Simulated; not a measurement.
CH₂OSn₂

```xyz
6

C    -0.6692    0.2006   -1.1797
O     0.3125    0.0846    1.4078
Sn    0.7595   -1.1338   -0.4267
Sn   -1.6366    0.8257    0.5701
H    -1.0405    0.2757   -2.2199
H     0.2963   -0.3742    2.2708
```

Geometry: PBE-D3(BJ)/def2-SVP; core potentials replace the inner electrons of Sn.

Method: isolated molecule in a Gaussian basis; Kohn-Sham density functional theory, functional PBE0.

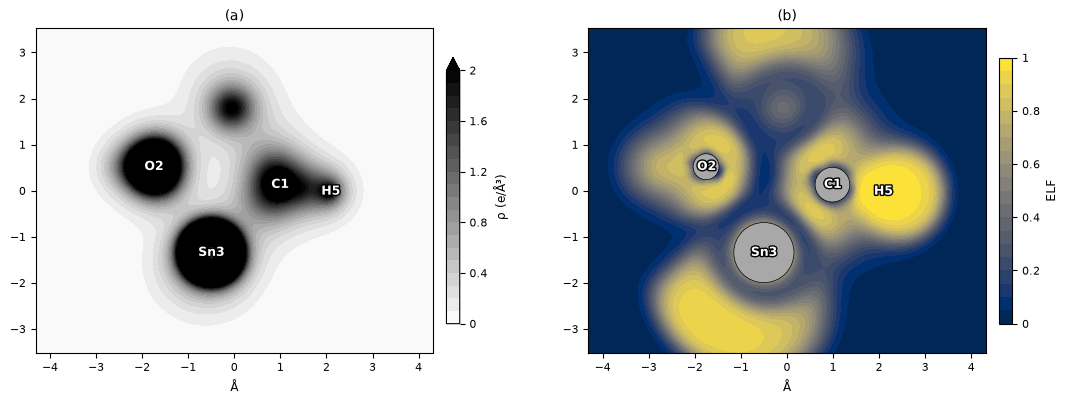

Figure 1. (a) electron density; (b) ELF on the plane of atoms C1, Sn3 and O2. Grey discs cover the atomic cores in the ELF map.

Describe what can be read from this map.

Answer. The plane passes through C, O, Sn and H nuclei.
C–Sn (2.09 Å): ρ is about 0.75 e/Å³ halfway; the ELF peaks at about 0.85 in the valence shell of C, 0.7 Å from its nucleus, and drops to about 0.20 between the two atoms.
Sn–O (2.25 Å): the density is about 0.43 e/Å³ at the midpoint; the ELF peaks at about 0.85 in the valence shell of O, 0.6 Å from its nucleus, and drops to about 0.10 between the two atoms.
C–H (1.11 Å): ρ is about 1.9 e/Å³ halfway; the ELF climbs to about 1 towards the hydrogen, as it does in any bond to H: a covalent bond by its length.

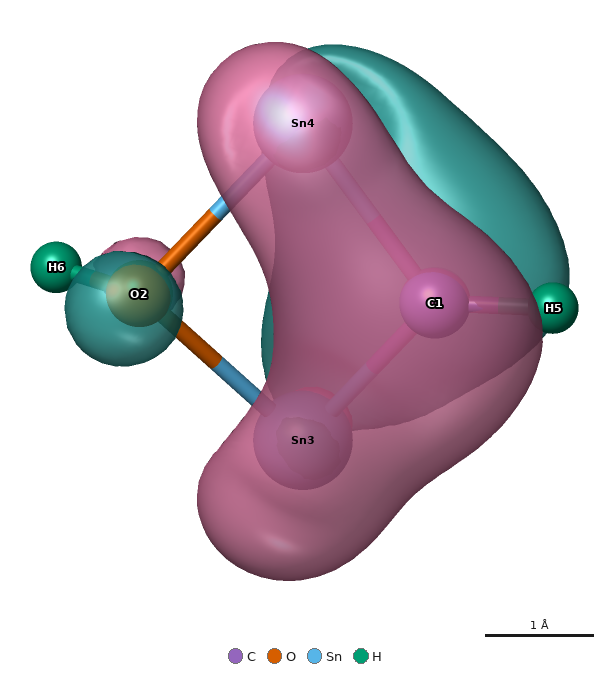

Figure 2. The HOMO−1 at ±0.1 Å⁻³ᐟ² (teal and pink are the two phases), seen at a tilt.

Describe this orbital and give its energy.

Answer. It lies mainly on C1 (about 45 %), Sn3 (about 25 %) and Sn4 (about 25 %). Its energy is −5.86 eV.

The run behind this (6 atoms in its input) took 32 s of wall time on one thread of Intel Xeon at 2.5 GHz (Skylake/Cascade Lake). The command was `dft run input.yaml --threads 1 --pin off --max-ram 2610MiB --events-out events.jsonl --progress --plain --runs-dir runs`. The host was shared, so the time is rough. The program was a development build.
